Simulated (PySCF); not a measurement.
C₄H₉BOS₂ (SMILES COC1SB(C)(C)<-S=1)

```yaml
atoms:
  - { symbol: B, position_ang: [1.0941, 0.3451, 0.3557] }
  - { symbol: C, position_ang: [1.3953, 0.4290, 1.9164] }
  - { symbol: H, position_ang: [0.4910, 0.4843, 2.5418] }
  - { symbol: H, position_ang: [2.0079, 1.3205, 2.1352] }
  - { symbol: H, position_ang: [1.9794, -0.4478, 2.2445] }
  - { symbol: C, position_ang: [2.3010, 0.2610, -0.6780] }
  - { symbol: H, position_ang: [1.9832, 0.1976, -1.7301] }
  - { symbol: H, position_ang: [2.9307, -0.6193, -0.4631] }
  - { symbol: H, position_ang: [2.9486, 1.1487, -0.5771] }
  - { symbol: S, position_ang: [-0.2737, 1.7188, -0.2078] }
  - { symbol: C, position_ang: [-1.1732, 0.3090, -0.4257] }
  - { symbol: O, position_ang: [-2.4088, 0.3475, -0.8515] }
  - { symbol: C, position_ang: [-3.1121, -0.8755, -1.0086] }
  - { symbol: S, position_ang: [-0.2979, -1.0869, -0.0371] }
  - { symbol: H, position_ang: [-4.1202, -0.6070, -1.3420] }
  - { symbol: H, position_ang: [-2.6164, -1.5082, -1.7608] }
  - { symbol: H, position_ang: [-3.1573, -1.4174, -0.0515] }
```

Geometry: PBE0-D3(BJ)/def2-SVP.

Level of theory: PySCF 2.14.0, CAM-B3LYP/def2-SVPD, SCF density, gas phase.

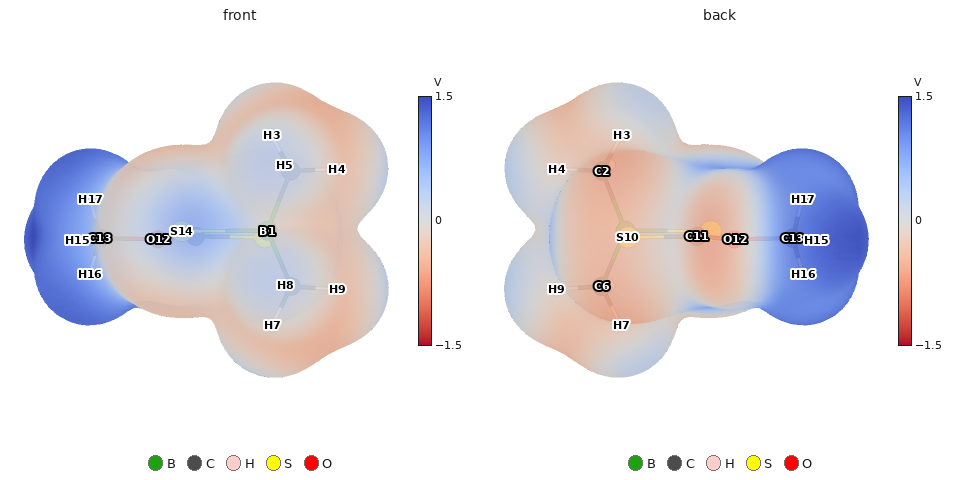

Figure 1. The molecular electrostatic potential painted on the density surface at 0.002 e/bohr³, seen from the front and from behind; red is negative and blue positive.

Question: Where is the surface potential most negative and most positive?

Answer: The most negative region (about −0.6 V, or −14 kcal/mol for a unit charge) lies over S10 and O12, the most positive (about +1.4 V, or +32 kcal/mol for a unit charge) over C13 and H15.

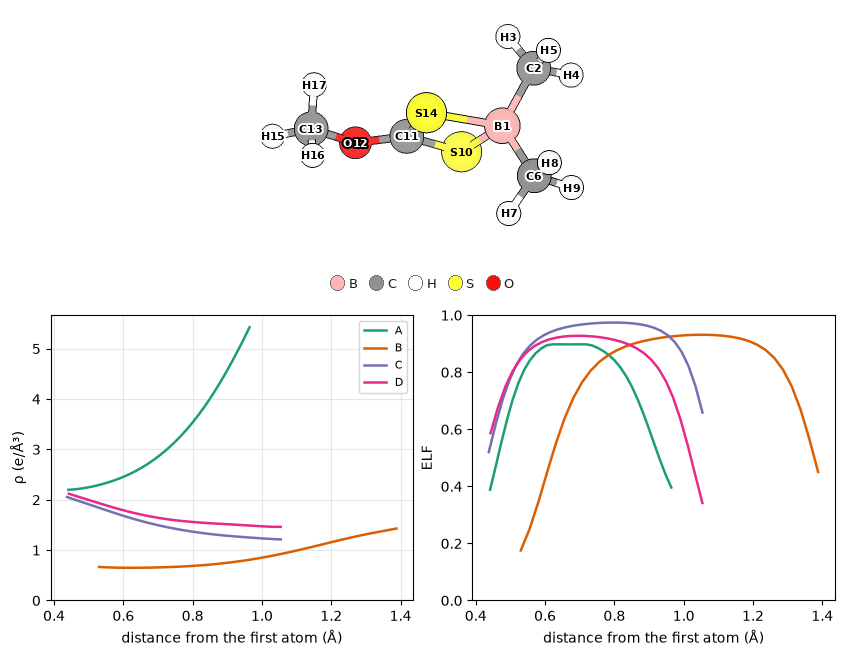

Figure 2. Electron density and ELF along straight lines between neighbouring atoms. The curves leave out the atomic cores. The structure is drawn too.

Question: Which curve belongs to which contact (B–S, C–B, C–O and C–S)? The first atom named is at distance zero.

Answer: Curve A: C–O (1.31 Å): ρ is about 2.6 e/Å³ halfway; the ELF peaks at about 0.90 between the atoms (a polar covalent bond). Curve B: B–S (2.02 Å): the density is about 0.86 e/Å³ at the midpoint, with its minimum of 0.65 e/Å³ about 0.6 Å from B; the ELF peaks at about 0.95 between the atoms, as expected for a covalent bond. Curve C: C–B (1.59 Å): the density is about 1.4 e/Å³ at the midpoint; the ELF peaks at about 1 between the atoms, as expected for localised, covalent bonding. Curve D: C–S (1.69 Å): ρ is about 1.5 e/Å³ halfway; the ELF peaks at about 0.95 between the atoms, as expected for localised, covalent bonding.

Run time: the TDDFT CAM-B3LYP/def2-SVPD run behind this (17 atoms in its input) took 3 min of wall time on one thread of Intel Xeon at 2.5 GHz, with a peak memory of 1.2 GiB. The host was shared with other jobs, which can slow a run.
